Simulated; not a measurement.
Pu⁸⁸⁺ (Z = 94, 6 electrons); electrons: [He] 2s2 2p2 (open shells shared over both j by 2j + 1). Method: Dirac Kohn-Sham, BLYP, spin-unpolarised, spherical densities, point nucleus; computed with the in-house radial solver.

```
Z 94
configuration [He] 2s2 2p2 3s0 3p0
relativity Dirac
functional b88,lyp
spin unpolarised
j_filling average
nucleus point
c 137.035999084
```

Wanted: the number of electrons inside radius r (solid) and the radial density 4πr²ρ (dashed).

The count levels off at 6 electrons. Half of them lie within 0.0354 bohr, 90 % within 0.0752 bohr and 99 % within 0.114 bohr. The radial density has a minimum at 0.0252 bohr, where the count stands at 2.3; this parts the shells that the density resolves.

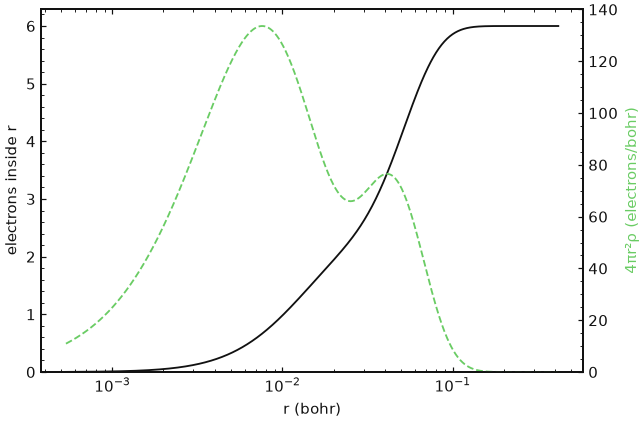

Run time: the run behind this took 0.05 s on one thread (processor not recorded).
